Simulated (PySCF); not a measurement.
## Frequency calculation, with input and output: C$_{4}$H$_{6}$OS

System: C$_{4}$H$_{6}$OS.
Method: B3LYP/pcSseg-1 (PySCF 2.14.0).

The run did not end well. The input sets isotopic masses.

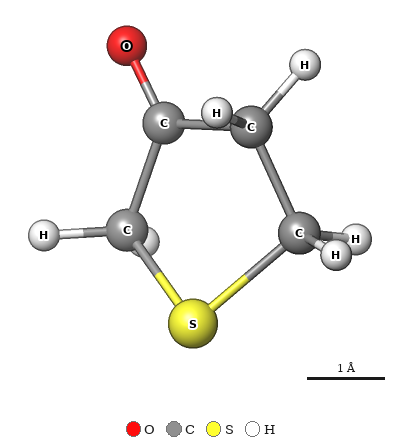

**Figure 1.** The input geometry (ball-and-stick view, seen at a tilt). Bond lengths as drawn: C–C 1.52 to 1.54 Å, C–H 1.09 to 1.10 Å, C–O 1.20 Å and C–S 1.83 to 1.85 Å.

Input file:
```
{"job": {"xc": "B3LYP", "basis": "pcSseg-1", "grid": 2, "temperatures": [200, 350], "kind": "vib", "mass_numbers": [16, 12, 12, 12, 32, 12, 1, 1, 1, 1, 1, 1]}, "charge": 0, "multiplicity": 1}
O      1.313204     1.911453    -0.004066
C      0.718667     0.865461    -0.070316
C     -0.798043     0.727800    -0.184233
C     -1.192830    -0.687877     0.222644
S      0.169533    -1.790349    -0.378025
C      1.426051    -0.497322    -0.051085
H     -1.283793     1.511617     0.405737
H     -1.048438     0.906422    -1.239181
H     -2.125834    -1.024503    -0.234008
H     -1.289782    -0.781538     1.309691
H      1.902931    -0.627968     0.928563
H      2.213129    -0.515939    -0.809830
```

The first line tells a small driver script what to run in PySCF; the rest is the geometry in Å.

Machine: 1 CPU thread, shared host.

Launch command:
```bash
OMP_NUM_THREADS=1 python <driver script> task.json out
```

What the run reported:

- outcome: stopped at the time limit
- wall time: 22 min
- peak memory: 0.74 GiB

What went wrong:

The run was cut off by its time limit, so the output is incomplete.

Hardware: one thread of Intel Xeon Platinum 8259CL. The machine was shared with other jobs.
